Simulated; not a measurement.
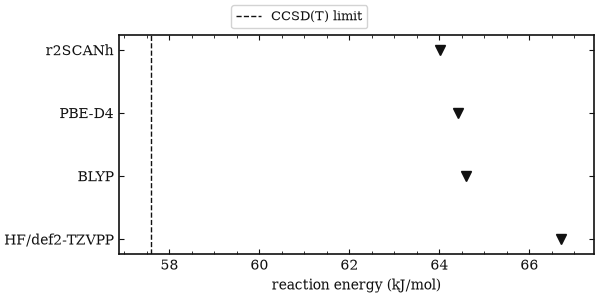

Electronic reaction energy of GaBH₂F₂ (F[BH][GaH][F]) + BNH₄O (NBO) → B₂NH₄F (NBBF) + GaH₂OF ([OH][GaH][F]) (SMILES in brackets) at several levels (functionals in def2-TZVPP unless a basis is named), isolated molecules at PBE0-D4 triple-zeta geometries, minima by their frequencies, no zero-point or thermal terms. The line is frozen-core CCSD(T) at the basis limit (MP2 extrapolated from triple and quadruple zeta, plus CCSD(T) less MP2 in a smaller set). No dispersion term is added to r2SCANh and BLYP.

Q: What range do the values span, the line included?

A: From 57.6 kJ/mol (CCSD(T) limit) to 66.7 kJ/mol (HF/def2-TZVPP).

Q: Give the values.

A:
| level | kJ/mol | less CCSD(T) limit |
| --- | --- | --- |
| r2SCANh | 64.0 | 6.4 |
| PBE-D4 | 64.4 | 6.8 |
| BLYP | 64.6 | 7.0 |
| HF/def2-TZVPP | 66.7 | 9.1 |
| CCSD(T) limit | 57.6 | 0.0 |

Known limits of this run: no scalar relativity up to krypton; outer-core shells are correlated without core-valence functions, which makes the correlated values less sure; one conformer of each flexible molecule.
